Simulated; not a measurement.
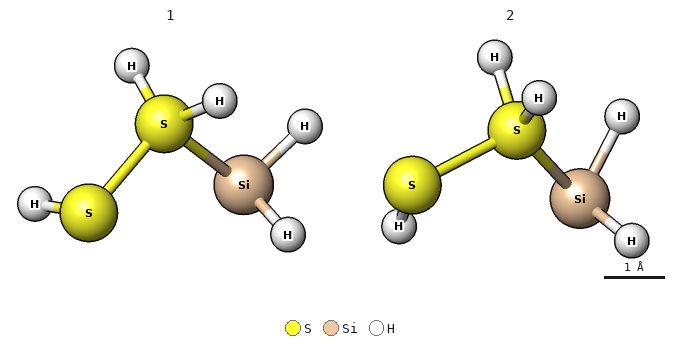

Two geometries of SiH₅S₂ (charge +1), drawn at one scale. One is the start of a relaxation, the other its converged end. The picture is a ball-and-stick view, seen at a tilt.

Method: RKS PBE-D4/def2-SVP. Settings: force threshold 0.03 eV/Å; at most 250 steps.

### Which one is relaxed?

Structure 2 is the relaxed one. The largest move after the best rigid fit is that of an H atom, 0.56 Å. Largest moves by element: H 0.56 Å, S 0.54 Å, Si 0.30 Å. Some distances before and after: H–Si 1.420 → 1.544 Å, S–S 2.079 → 2.150 Å, H–S 1.360 → 1.401 Å, H–S 1.348 → 1.371 Å. Bond angles that change, for instance: Si–S–H 101.6° → 136.5°, H–S–H 117.3° → 94.4°, S–Si–H 99.3° → 77.4°. Among other motions, groups turn about S–Si by about 20°. The energy falls by 1.748 eV in 13 accepted moves (14 points after the start). Largest force component: 2.5 eV/Å at the start, 0.027 eV/Å at the end. The line search rejected the trial step at point 12 of the run, counted from 0.

The run behind this (8 atoms in its input) took 22 s on 2 threads of Arm Neoverse V1. Launch command: `dft run in.yaml --threads 2 --pin off --events-out ev --progress --plain --max-ram 4352MiB`. The host was shared, so the time is rough. The program was a development build.
